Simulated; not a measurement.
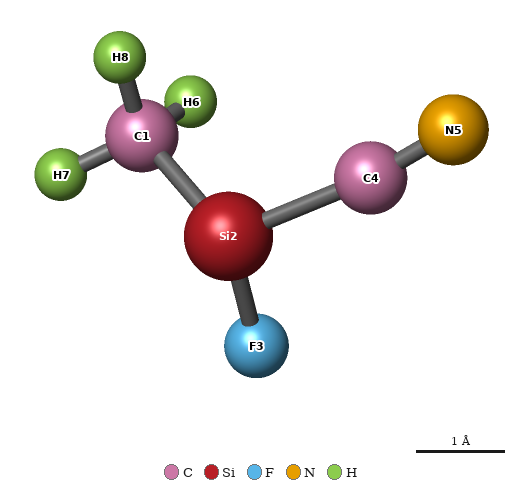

This is the input geometry for a relaxation of C₂H₃FNSi (multiplicity 2) (coarse preliminary run). The picture is a ball-and-stick view, seen at a tilt.

The start comes from a force field.

These are results of UKS PBE-D4/def2-SVP, not measurements.

Input file:
```yaml
crystal:
  periodic: [false, false, false]
  atoms:
    - {symbol: C, position_ang: [-0.683600, -0.746600, 0.632900]}
    - {symbol: Si, position_ang: [0.607700, 0.536400, 0.371600]}
    - {symbol: F, position_ang: [1.988200, -0.186900, 0.605800]}
    - {symbol: C, position_ang: [0.648800, 1.356000, -1.317300]}
    - {symbol: N, position_ang: [0.525200, 1.853400, -2.371100]}
    - {symbol: H, position_ang: [-0.648500, -1.509800, -0.095600]}
    - {symbol: H, position_ang: [-0.664200, -1.128100, 1.631100]}
    - {symbol: H, position_ang: [-1.681400, -0.231500, 0.486700]}
basis:
  gaussian: {orbitals: def2-SVP}
magnetization: {spin_polarized: true, initial_magnetization: 1}
hamiltonian: {xc: pbe, dispersion: d4}
relax: {f_tol: 0.03, max_steps: 200}
```

Run as
```bash
dft run in.yaml --threads 4 --pin off --events-out ev --progress --plain --max-ram 10444MiB
```

**Where does the relaxation end?**

After 5 geometry steps the energy has fallen by 0.262 eV. The largest force component goes from 2.4 to 0.02 eV/Å. F3 moves most after the best rigid fit: 0.13 Å. By element the largest moves are F 0.13 Å, C 0.10 Å, H 0.06 Å, Si 0.06 Å, N 0.05 Å. Some distances before and after: Si2–F3 1.576 → 1.642 Å, C1–H6 1.056 → 1.111 Å, C1–H7 1.069 → 1.108 Å, C1–Si2 1.839 → 1.874 Å. Bond angles that change, for instance: C1–Si2–C4 116.6° → 109.6°, C1–Si2–F3 105.9° → 110.5°, H6–C1–H7 112.7° → 108.8°.

History of the run:

```json
{"step": "0", "E − E(0), eV": "0.0000", "largest force component, eV/Å": "2.3715"}
{"step": "1", "E − E(0), eV": "-0.2123", "largest force component, eV/Å": "1.2193"}
{"step": "2", "E − E(0), eV": "-0.2571", "largest force component, eV/Å": "0.1984"}
{"step": "3", "E − E(0), eV": "-0.2599", "largest force component, eV/Å": "0.0654"}
{"step": "4", "E − E(0), eV": "-0.2611", "largest force component, eV/Å": "0.0717"}
{"step": "5", "E − E(0), eV": "-0.2620", "largest force component, eV/Å": "0.0197"}
```

Final geometry:

```xyz
8

C    -0.7295   -0.6970    0.6198
Si    0.6536    0.5507    0.4113
F     2.1158   -0.1785    0.5713
C     0.5856    1.2784   -1.2989
N     0.5017    1.8459   -2.3260
H    -0.5985   -1.5191   -0.1152
H    -0.7271   -1.1264    1.6409
H    -1.7094   -0.2111    0.4409
```

The end point in the same view:

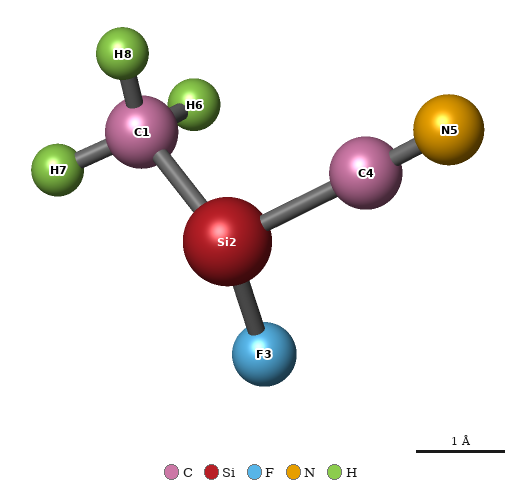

Cost: the run behind this (8 atoms in its input) took 7 s (wall time) on 4 threads of Intel Xeon at 2.8 GHz. The host was shared, and the program was a development build.
